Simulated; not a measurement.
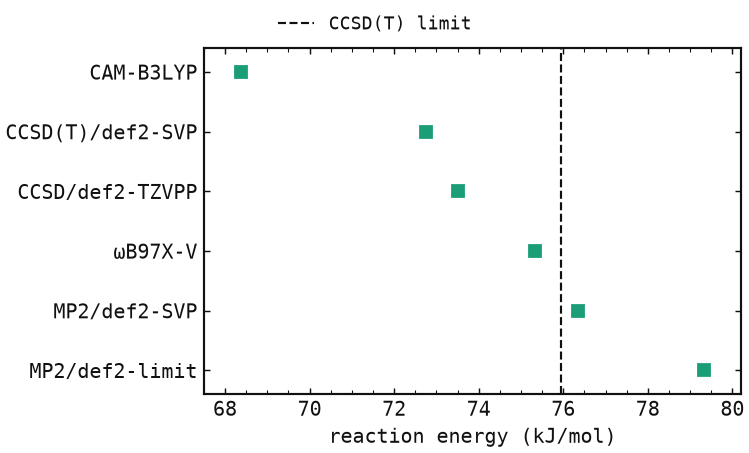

Electronic reaction energy of AlH₂O₂Br ([OH][Al]([OH])[Br]) + NH₃ (N) → AlNH₄O₂ ([NH2][Al]([OH])[OH]) + HBr (Br) (SMILES in brackets) at several levels (functionals in def2-TZVPP unless a basis is named), isolated molecules at PBE0-D4 triple-zeta geometries, minima by their frequencies, no zero-point or thermal terms. The line is frozen-core CCSD(T) at the basis limit (MP2 extrapolated from triple and quadruple zeta, plus CCSD(T) less MP2 in a smaller set). No dispersion term is added to CAM-B3LYP. The distance of CCSD(T)/def2-SVP, CCSD/def2-TZVPP and MP2/def2-SVP to the limit includes basis error.

Question: What do zero-point energy and temperature add?

Answer: Zero-point change −11.1 kJ/mol; at 298.15 K and 1 bar the CCSD(T) limit plus thermal terms gives an enthalpy of reaction of 65.2 and a free energy of 64.0 kJ/mol (harmonic PBE0-D4 modes, ideal gas).

Question: Give the values.

Answer:
| level | kJ/mol | less CCSD(T) limit |
| --- | --- | --- |
| CAM-B3LYP | 68.4 | −7.6 |
| CCSD(T)/def2-SVP | 72.7 | −3.2 |
| CCSD/def2-TZVPP | 73.5 | −2.4 |
| ωB97X-V | 75.3 | −0.6 |
| MP2/def2-SVP | 76.4 | 0.4 |
| MP2/def2-limit | 79.3 | 3.4 |
| CCSD(T) limit | 75.9 | 0.0 |

Caveats: no scalar relativity up to krypton; outer-core shells are correlated without core-valence functions, which makes the correlated values less sure.
